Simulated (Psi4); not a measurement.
Energy and gradient calculation of SnNH₃F

SnNH₃F, multiplicity 2, SMILES [NH2][SnH][F], computed with r2SCAN/def2-TZVP, UKS, core potentials def2 (Psi4 1.11).

The geometry comes from this level: PBE0-D4/def2-TZVP.

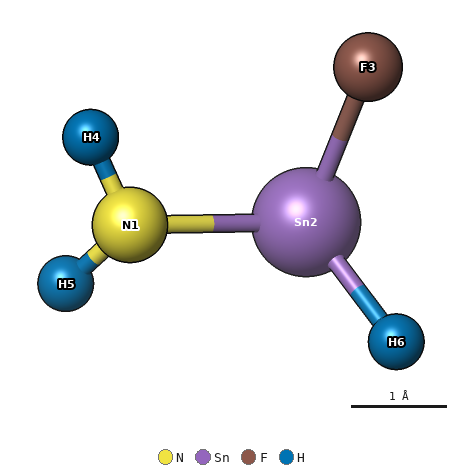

**Figure 1.** The input geometry (ball-and-stick view, seen on its broad side; atoms are numbered from 1 in the order of the input). Sticks mark near contacts.

## Input file (input.in)
```
memory 1.6 GB

molecule system {
  0 2
  N     -0.572300     0.218600    -0.844500
  Sn     0.196000    -0.531800     0.883000
  F      2.076100    -0.368700     0.452600
  H     -0.046400    -0.061900    -1.664800
  H     -1.552900     0.032100    -1.016500
  H     -0.058500     0.647800     2.143900
  symmetry c1
}

set {
  basis     def2-TZVP
  reference uks
  scf_type  df
  guess     gwh
}

e, wfn = gradient('r2scan', return_wfn=True)
print_variables()
```

Run as:
```bash
psi4 -i input.in -o input.out -n 1
```

## Log
```
Psi4 1.11 release

gradient() will perform analytic gradient computation.

   => Loading Basis Set <=

    Name: DEF2-TZVP
    Role: ORBITAL
    Keyword: BASIS

    !!!  WARNING: ECP capability is in beta. Please check occupations closely.  !!!

         ---------------------------------------------------------
                                   SCF
                              UKS Reference
                        1 Threads,   1525 MiB Core
         ---------------------------------------------------------

  ==> Geometry <==

    Molecular point group: c1
    Full point group: C1

    Geometry (in Angstrom), charge = 0, multiplicity = 2:

       Center              X                  Y                   Z               Mass
    ------------   -----------------  -----------------  -----------------  -----------------
         N           -0.913861321453     0.648831634134    -1.499325779807    14.003074004430
         SN          -0.145561321453    -0.101568365866     0.228174220193   119.902201630000
         F            1.734538678547     0.061531634134    -0.202225779807    18.998403162730
         H           -0.387961321453     0.368331634134    -2.319625779807     1.007825032230
         H           -1.894461321453     0.462331634134    -1.671325779807     1.007825032230
         H           -0.400061321453     1.078031634134     1.489074220193     1.007825032230

  Running in c1 symmetry.

  Rotational constants: A =      0.33011  B =      0.19915  C =      0.12935 [cm^-1]
  Rotational constants: A =   9896.44974  B =   5970.39877  C =   3877.67950 [MHz]
  Nuclear repulsion =  134.387417580254777

  Charge       = 0
  Multiplicity = 2
  Electrons    = 41
  Nalpha       = 21
  Nbeta        = 20

  ==> Algorithm <==

  SCF Algorithm Type is DF.
  DIIS enabled.
  MOM disabled.
  Fractional occupation disabled.
  Guess Type is GWH.
  Energy threshold   = 1.00e-08
  Density threshold  = 1.00e-08
  Integral threshold = 1.00e-12

  ==> Primary Basis <==

  Basis Set: DEF2-TZVP
    Blend: DEF2-TZVP
    Number of shells: 50
    Number of basis functions: 130
    Number of Cartesian functions: 149
    Spherical Harmonics?: true
    Max angular momentum: 3

  Core potential: DEF2-TZVP
    Number of shells: 4
    Number of ECP primitives: 18
    Number of ECP core electrons: 28
    Max angular momentum: 3

  ==> DFT Potential <==

   => LibXC <=

    Version 7.1.2

   => Composite Functional: R2SCAN <=

    r2SCAN Meta-GGA XC Functional  (0.1021/acs.jpclett.0c02405)

    Deriv               =              1
    GGA                 =           TRUE
    Meta                =           TRUE

    Exchange Hybrid     =          FALSE
    MP2 Hybrid          =          FALSE

   => Exchange Functionals <=

    1.0000   XC_MGGA_X_R2SCAN

   => Correlation Functionals <=

    1.0000   XC_MGGA_C_R2SCAN

   => LibXC Density Thresholds  <==

    XC_MGGA_C_R2SCAN:  1.00E-15
    XC_MGGA_X_R2SCAN:  1.00E-11

   => Molecular Quadrature <=

    Radial Scheme          =       TREUTLER
    Pruning Scheme         =           NONE
    Nuclear Scheme         =       TREUTLER

    Blocking Scheme        =         OCTREE
    BS radius alpha        =              1
    Pruning alpha          =              1
    Radial Points          =             75
    Spherical Points       =            302
    Total Points           =         131251
    Total Blocks           =           1035
    Max Points             =            256
    Max Functions          =            127
    Weights Tolerance      =       1.00E-15

   => Loading Basis Set <=

    Name: (DEF2-TZVP AUX)
    Role: JKFIT
    Keyword: DF_BASIS_SCF

  ==> Integral Setup <==

  DFHelper Memory: AOs need 0.058 GiB; user supplied 0.197 GiB.
  SCF_SUBTYPE=INCORE selected. In-core MEM_DF algorithm will be used.
  Using in-core AOs.

  ==> MemDFJK: Density-Fitted J/K Matrices <==

    J tasked:                   Yes
    K tasked:                    No
    wK tasked:                   No
    Memory [MiB]:               201
    Algorithm:                 Core
    Schwarz Cutoff:           1E-12
    Mask sparsity (%):       1.9763
    Fitting Condition:        1E-10

   => Auxiliary Basis Set <=

  Basis Set: (DEF2-TZVP AUX)
    Blend: DEF2-UNIVERSAL-JKFIT
    Number of shells: 114
    Number of basis functions: 426
    Number of Cartesian functions: 555
    Spherical Harmonics?: true
    Max angular momentum: 5

  Cached 100.0% of DFT collocation blocks in 0.921 [GiB].

  Minimum eigenvalue in the overlap matrix is 2.2746470205E-03.
  Reciprocal condition number of the overlap matrix is 3.7024618304E-04.
    Using symmetric orthogonalization.

  ==> Pre-Iterations <==

  SCF Guess: Generalized Wolfsberg-Helmholtz applied to core Hamiltonian.

   -------------------------------------------------------
    Irrep   Nso     Nmo     Nalpha   Nbeta   Ndocc  Nsocc
   -------------------------------------------------------
     A        130     130      21      20      20       1
   -------------------------------------------------------
    Total     130     130      21      20      20       1
   -------------------------------------------------------

  ==> Iterations <==

                           Total Energy        Delta E     RMS |[F,P]|

   @DF-UKS iter   1:  -233.71097815346306   -2.33711e+02   4.25133e-01 ADIIS
   @DF-UKS iter   2:  -274.18992889559200   -4.04790e+01   7.13961e-02 DIIS/ADIIS
   @DF-UKS iter   3:  -330.30746439009778   -5.61175e+01   5.64631e-02 DIIS/ADIIS
   @DF-UKS iter   4:  -368.69151737462994   -3.83841e+01   1.89132e-02 DIIS/ADIIS
   @DF-UKS iter   5:  -368.17492187759950    5.16595e-01   1.77892e-02 DIIS/ADIIS
   @DF-UKS iter   6:  -370.33794376873595   -2.16302e+00   7.43422e-03 DIIS/ADIIS
   @DF-UKS iter   7:  -370.76178771576900   -4.23844e-01   1.74096e-03 DIIS/ADIIS
   @DF-UKS iter   8:  -370.78398234723375   -2.21946e-02   9.39608e-04 DIIS/ADIIS
   @DF-UKS iter   9:  -370.78568371294699   -1.70137e-03   7.67728e-04 DIIS/ADIIS
   @DF-UKS iter  10:  -370.78928133556906   -3.59762e-03   1.59658e-04 DIIS/ADIIS
   @DF-UKS iter  11:  -370.78946094954802   -1.79614e-04   4.84649e-05 DIIS
   @DF-UKS iter  12:  -370.78948581013714   -2.48606e-05   1.72030e-05 DIIS
   @DF-UKS iter  13:  -370.78948894242023   -3.13228e-06   7.62542e-06 DIIS
   @DF-UKS iter  14:  -370.78948944781132   -5.05391e-07   1.94202e-06 DIIS
   @DF-UKS iter  15:  -370.78948948682495   -3.90136e-08   4.75246e-07 DIIS
   @DF-UKS iter  16:  -370.78948949046440   -3.63946e-09   2.16752e-07 DIIS
   @DF-UKS iter  17:  -370.78948949101641   -5.52006e-10   7.05661e-08 DIIS
   @DF-UKS iter  18:  -370.78948949106496   -4.85443e-11   2.05091e-08 DIIS
   @DF-UKS iter  19:  -370.78948949107053   -5.57066e-12   7.19017e-09 DIIS
  Energy and wave function converged.

  ==> Post-Iterations <==

   Electrons on quadrature grid:
      Nalpha   =   21.0000018863 ; deviation = 1.886e-06
      Nbeta    =   20.0000031125 ; deviation = 3.113e-06
      Ntotal   =   41.0000049988 ; deviation = 4.999e-06

   @Spin Contamination Metric:   8.054925361E-03
   @S^2 Expected:                7.500000000E-01
   @S^2 Observed:                7.580549254E-01
   @S   Expected:                5.000000000E-01
   @S   Observed:                5.000000000E-01

    Orbital Energies [Eh]
    ---------------------

    Alpha Occupied:

       1A    -24.423175     2A    -14.168993     3A     -5.048968
       4A     -3.389575     5A     -3.388953     6A     -3.385640
       7A     -1.082992     8A     -0.982789     9A     -0.977416
      10A     -0.975012    11A     -0.974420    12A     -0.962766
      13A     -0.816832    14A     -0.479173    15A     -0.461502
      16A     -0.362353    17A     -0.349441    18A     -0.331959
      19A     -0.314381    20A     -0.280136    21A     -0.205094

    Alpha Virtual:

      22A     -0.036772    23A     -0.009246    24A      0.028423
      25A      0.070031    26A      0.098818    27A      0.115908
      28A      0.149464    29A      0.168856    30A      0.189790
      31A      0.194911    32A      0.222734    33A      0.229512
      34A      0.305377    35A      0.328081    36A      0.353281
      37A      0.374684    38A      0.420825    39A      0.460026
      40A      0.499889    41A      0.527054    42A      0.570794
      43A      0.622446    44A      0.652399    45A      0.665638
      46A      0.674663    47A      0.687366    48A      0.710331
      49A      0.725995    50A      0.740666    51A      0.802687
      52A      0.815030    53A      0.892687    54A      0.942244
      55A      1.005070    56A      1.012387    57A      1.070149
      58A      1.084115    59A      1.091971    60A      1.130696
      61A      1.174417    62A      1.203367    63A      1.225520
      64A      1.360051    65A      1.382391    66A      1.523781
      67A      1.657751    68A      1.664371    69A      1.717446
      70A      1.931488    71A      1.962063    72A      1.996746
      73A      2.002608    74A      2.026099    75A      2.030089
      76A      2.130802    77A      2.159140    78A      2.182038
      79A      2.217272    80A      2.246104    81A      2.312452
      82A      2.359769    83A      2.388877    84A      2.459946
      85A      2.466429    86A      2.487002    87A      2.502963
      88A      2.587326    89A      2.597108    90A      2.619704
      91A      2.700018    92A      2.765248    93A      3.139557
      94A      3.216580    95A      3.285134    96A      3.324603
      97A      3.390940    98A      3.681791    99A      4.030767
     100A      4.065397   101A      4.141409   102A      4.308285
     103A      4.371078   104A      4.435630   105A      4.702844
     106A      4.751190   107A      4.772924   108A      4.958601
     109A      5.107559   110A      5.458294   111A      5.786295
     112A      7.014482   113A      7.017832   114A      7.021166
     115A      7.022544   116A      7.028166   117A      7.036729
     118A      7.047076   119A      8.390837   120A      8.404158
     121A      8.538604   122A      8.557805   123A      8.804242
     124A     31.611395   125A     36.433668   126A     36.906215
     127A     36.979109   128A     37.094969   129A     56.926150
     130A    113.626060

    Beta Occupied:

       1A    -24.421224     2A    -14.162656     3A     -5.047712
       4A     -3.388336     5A     -3.386986     6A     -3.385250
       7A     -1.079762     8A     -0.979284     9A     -0.973756
      10A     -0.972568    11A     -0.971926    12A     -0.959521
      13A     -0.803531    14A     -0.466808    15A     -0.457738
      16A     -0.355912    17A     -0.338962    18A     -0.326320
      19A     -0.304640    20A     -0.254911

    Beta Virtual:

      21A     -0.145934    22A     -0.021983    23A      0.002994
      24A      0.053555    25A      0.078552    26A      0.100979
      27A      0.119029    28A      0.155533    29A      0.173490
      30A      0.204781    31A      0.209850    32A      0.230444
      33A      0.244229    34A      0.316601    35A      0.346514
      36A      0.368076    37A      0.387064    38A      0.429459
      39A      0.472499    40A      0.507132    41A      0.534963
      42A      0.578657    43A      0.630073    44A      0.659667
      45A      0.675210    46A      0.683247    47A      0.695649
      48A      0.716105    49A      0.738126    50A      0.753347
      51A      0.810306    52A      0.824924    53A      0.906162
      54A      0.958947    55A      1.021345    56A      1.024632
      57A      1.085656    58A      1.100307    59A      1.103103
      60A      1.150861    61A      1.181717    62A      1.212800
      63A      1.232844    64A      1.362618    65A      1.402705
      66A      1.536260    67A      1.693099    68A      1.710468
      69A      1.727916    70A      1.942102    71A      1.969505
      72A      2.001092    73A      2.010198    74A      2.031393
      75A      2.056964    76A      2.135686    77A      2.165353
      78A      2.191113    79A      2.240444    80A      2.269757
      81A      2.318999    82A      2.362109    83A      2.395977
      84A      2.463948    85A      2.476011    86A      2.494048
      87A      2.506568    88A      2.590889    89A      2.602702
      90A      2.624555    91A      2.713081    92A      2.813591
      93A      3.142955    94A      3.231173    95A      3.294418
      96A      3.328282    97A      3.398917    98A      3.689953
      99A      4.042999   100A      4.082432   101A      4.169633
     102A      4.342741   103A      4.393202   104A      4.443528
     105A      4.717944   106A      4.784790   107A      4.815130
     108A      4.963371   109A      5.135021   110A      5.471447
     111A      5.790957   112A      7.019068   113A      7.022649
     114A      7.026061   115A      7.027396   116A      7.035424
     117A      7.041201   118A      7.052996   119A      8.396232
     120A      8.409551   121A      8.547100   122A      8.563042
     123A      8.811626   124A     31.612020   125A     36.433002
     126A     36.905358   127A     36.978490   128A     37.094341
     129A     56.926791   130A    113.626607

    Final Occupation by Irrep:
              A
    DOCC [    20 ]
    SOCC [     1 ]
    NA   [    21 ]
    NB   [    20 ]

  @DF-UKS Final Energy:  -370.78948949107053

   => Energetics <=

    Nuclear Repulsion Energy =            134.3874175802547768
    One-Electron Energy =                -860.6073015792251226
    Two-Electron Energy =                 392.0496245409910898
    DFT Exchange-Correlation Energy =     -36.6192300330912985
    Empirical Dispersion Energy =           0.0000000000000000
    VV10 Nonlocal Energy =                  0.0000000000000000
    Total Energy =                       -370.7894894910705261

  UHF NO Occupations:
  HONO-2 :   19  A 1.9984240
  HONO-1 :   20  A 1.9979225
  HONO-0 :   21  A 1.0000000
  LUNO+0 :   22  A 0.0020775
  LUNO+1 :   23  A 0.0015760
  LUNO+2 :   24  A 0.0001099
  LUNO+3 :   25  A 0.0000765

Computation Completed

Properties will be evaluated at   0.000000,   0.000000,   0.000000 [a0]

Properties computed using the SCF density matrix

 Multipole Moments:

 ------------------------------------------------------------------------------------
     Multipole            Electronic (a.u.)      Nuclear  (a.u.)        Total (a.u.)
 ------------------------------------------------------------------------------------

 L = 1.  Multiply by 2.5417464519 to convert [e a0] to [Debye]
 Dipole X            :         -7.4847440            6.2908715           -1.1938726
 Dipole Y            :         -9.4521234            9.0136100           -0.4385134
 Dipole Z            :         18.3580607          -18.5143214           -0.1562607
 Magnitude           :                                                    1.2814223

 ------------------------------------------------------------------------------------

	total time  =         29 seconds =       0.48 minutes

         ------------------------------------------------------------
                                   SCF GRAD
         ------------------------------------------------------------

  ==> Geometry <==

    Molecular point group: c1
    Full point group: C1

    Geometry (in Angstrom), charge = 0, multiplicity = 2:

       Center              X                  Y                   Z               Mass
    ------------   -----------------  -----------------  -----------------  -----------------
         N           -0.913861321453     0.648831634134    -1.499325779807    14.003074004430
         SN          -0.145561321453    -0.101568365866     0.228174220193   119.902201630000
         F            1.734538678547     0.061531634134    -0.202225779807    18.998403162730
         H           -0.387961321453     0.368331634134    -2.319625779807     1.007825032230
         H           -1.894461321453     0.462331634134    -1.671325779807     1.007825032230
         H           -0.400061321453     1.078031634134     1.489074220193     1.007825032230

  Nuclear repulsion =  134.387417580254777

  ==> Basis Set <==

  Basis Set: DEF2-TZVP
    Blend: DEF2-TZVP
    Number of shells: 50
    Number of basis functions: 130
    Number of Cartesian functions: 149
    Spherical Harmonics?: true
    Max angular momentum: 3

  Core potential: DEF2-TZVP
    Number of shells: 4
    Number of ECP primitives: 18
    Number of ECP core electrons: 28
    Max angular momentum: 3

  ==> DFJKGrad: Density-Fitted SCF Gradients <==

    Gradient:                    1
    J tasked:                  Yes
    K tasked:                   No
    wK tasked:                  No
    Integrals threads:           1
    Memory [MiB]:             1144
    Schwarz Cutoff:          1E-12
    Fitting Condition:       1E-10

   => Auxiliary Basis Set <=

  Basis Set: (DEF2-TZVP AUX)
    Blend: DEF2-UNIVERSAL-JKFIT
    Number of shells: 114
    Number of basis functions: 426
    Number of Cartesian functions: 555
    Spherical Harmonics?: true
    Max angular momentum: 5

  ==> DFT Potential <==

   => LibXC <=

    Version 7.1.2

   => Composite Functional: R2SCAN <=

    r2SCAN Meta-GGA XC Functional  (0.1021/acs.jpclett.0c02405)

    Deriv               =              1
    GGA                 =           TRUE
    Meta                =           TRUE

    Exchange Hybrid     =          FALSE
    MP2 Hybrid          =          FALSE

   => Exchange Functionals <=

    1.0000   XC_MGGA_X_R2SCAN

   => Correlation Functionals <=

    1.0000   XC_MGGA_C_R2SCAN

   => LibXC Density Thresholds  <==

    XC_MGGA_C_R2SCAN:  1.00E-15
    XC_MGGA_X_R2SCAN:  1.00E-11

   => Molecular Quadrature <=

    Radial Scheme          =       TREUTLER
    Pruning Scheme         =           NONE
    Nuclear Scheme         =       TREUTLER

    Blocking Scheme        =         OCTREE
    BS radius alpha        =              1
    Pruning alpha          =              1
    Radial Points          =             75
    Spherical Points       =            302
    Total Points           =         131251
    Total Blocks           =           1035
    Max Points             =            256
    Max Functions          =            127
    Weights Tolerance      =       1.00E-15

  -Total Gradient:
     Atom            X                  Y                   Z
    ------   -----------------  -----------------  -----------------
       1       -0.000104393723    -0.002691030488     0.000970573204
       2        0.000926164944     0.003940786446    -0.003161983715
       3       -0.001966733818    -0.000924415768     0.000882496934
       4       -0.000493130935     0.000531963745     0.001286206465
       5        0.001270176447     0.000286319576     0.000557362564
       6       -0.000045328781    -0.001288826132    -0.000354332005

	total time  =          3 seconds =       0.05 minutes

  Variable Map:
  ----------------------------------------------------------------------------
  "CURRENT ENERGY"              =>    -370.789489491071
  "CURRENT REFERENCE ENERGY"    =>    -370.789489491071
  "DD SOLVATION ENERGY"         =>       0.000000000000
  "DFT FUNCTIONAL TOTAL ENERGY" =>    -370.789489491071
  "DFT TOTAL ENERGY"            =>    -370.789489491071
  "DFT VV10 ENERGY"             =>       0.000000000000
  "DFT XC ENERGY"               =>     -36.619230033091
  "GRID ELECTRONS ALPHA"        =>      21.000001886285
  "GRID ELECTRONS BETA"         =>      20.000003112510
  "GRID ELECTRONS TOTAL"        =>      41.000004998795
  "NUCLEAR REPULSION ENERGY"    =>     134.387417580255
  "ONE-ELECTRON ENERGY"         =>    -860.607301579225
  "PCM POLARIZATION ENERGY"     =>       0.000000000000
  "PE ENERGY"                   =>       0.000000000000
  "SCF ITERATION ENERGY"        =>    -370.789489491071
  "SCF ITERATIONS"              =>      19.000000000000
  "SCF TOTAL ENERGY"            =>    -370.789489491071
  "TWO-ELECTRON ENERGY"         =>     392.049624540991
  "XC GRID RADIAL POINTS"       =>      75.000000000000
  "XC GRID SPHERICAL POINTS"    =>     302.000000000000
  "XC GRID TOTAL POINTS"        =>  131251.000000000000

  Array Variable Map:
  ----------------------------------------------------------------------------
  "CURRENT DIPOLE"              =>      -1.193872555447 ... -0.156260742054 1 by 3
  "CURRENT GRADIENT"            =>      -0.000104393723 ... -0.000354332005 6 by 3
  "DFT TOTAL GRADIENT"          =>      -0.000104393723 ... -0.000354332005 6 by 3
  "SCF DIPOLE"                  =>      -1.193872555447 ... -0.156260742054 1 by 3
  "SCF TOTAL ENERGIES"          =>    -233.710978153463 ... -370.789489491071 1 by 19
  "SCF TOTAL GRADIENT"          =>      -0.000104393723 ... -0.000354332005 6 by 3

    Psi4 run time: 0:00:32.48
```

## Results in brief

- outcome: converged
- total energy: −370.789489 hartree
- basis functions: 130
- largest force: 0.264 eV/Å
- ⟨S²⟩: 0.758
- dipole moment: 3.26 D
- hardware: 1 thread of AMD EPYC (Zen 5), 16 GiB of memory available, shared host
- wall time: 34 s
- peak memory: 1.2 GiB
